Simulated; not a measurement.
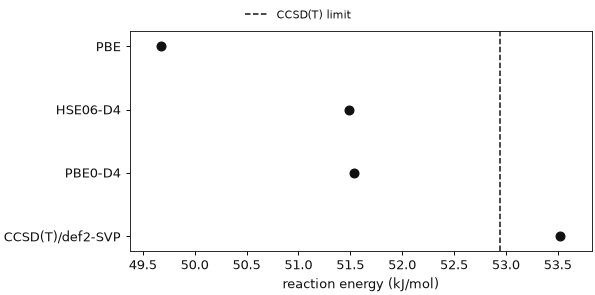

Electronic reaction energy of AlH₃SeO₂ ([OH][Al]([OH])[SeH]) + CH₆Ge ([CH3][GeH3]) → CH₆GeSe ([CH3][GeH2][SeH]) + AlH₃O₂ ([OH][AlH][OH]) (SMILES in brackets) at several levels (functionals in def2-TZVPP unless a basis is named), isolated molecules at PBE0-D4 triple-zeta geometries, minima by their frequencies, no zero-point or thermal terms. The line is frozen-core CCSD(T) at the basis limit (MP2 extrapolated from triple and quadruple zeta, plus CCSD(T) less MP2 in a smaller set). No dispersion term is added to PBE. The distance of CCSD(T)/def2-SVP to the limit includes basis error.

Q: Which level comes closest to the line (CCSD(T) limit), and which misses most?

A: Closest CCSD(T)/def2-SVP (53.5 kJ/mol), against 52.9 kJ/mol; farthest PBE (49.7 kJ/mol).

Q: What do zero-point energy and temperature add?

A: Zero-point change −1.6 kJ/mol; at 298.15 K and 1 bar the CCSD(T) limit plus thermal terms gives an enthalpy of reaction of 50.9 and a free energy of 50.6 kJ/mol (harmonic PBE0-D4 modes, ideal gas).

Known limits of this run: no scalar relativity up to krypton; outer-core shells are correlated without core-valence functions, which makes the correlated values less sure.
